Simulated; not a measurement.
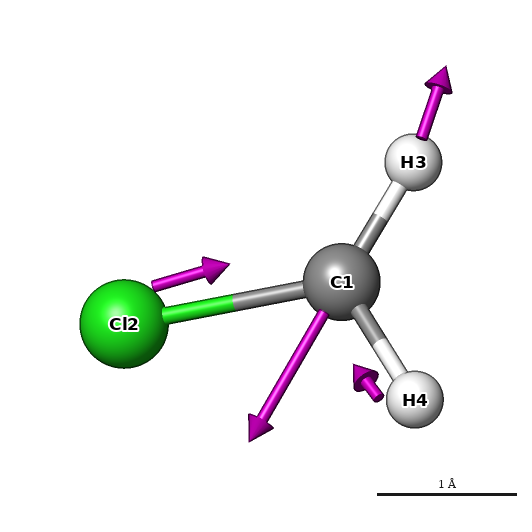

Arrows show the forces on the atoms, 0.2 Å of arrow for 1 eV/Å; forces under a tenth of the largest aren't drawn. State: charge +1, singlet. Level of theory: r2SCAN-D4/def2-TZVPP.

**On which atom is the force largest, and how large is it?**

On C1: 5.52 eV/Å.

**Which bond do the forces act along most?**

C1–H3, now 1.023 Å: the forces push its atoms apart, so a first step downhill lengthens it.

List the force components in the frame of the picture (x right, y up, z towards the viewer), in eV/Å.

| atom | Fx | Fy | Fz |
| --- | --- | --- | --- |
| C1 | −2.74 | −4.72 | 0.87 |
| Cl2 | 2.79 | 0.82 | 0.80 |
| H3 | 0.90 | 2.65 | −0.78 |
| H4 | −0.95 | 1.25 | −0.89 |

Cost: the r2SCAN-D4/def2-TZVPP run behind this (4 atoms in its input) took 0.8 s on 4 threads (processor not recorded). The program was a development build.
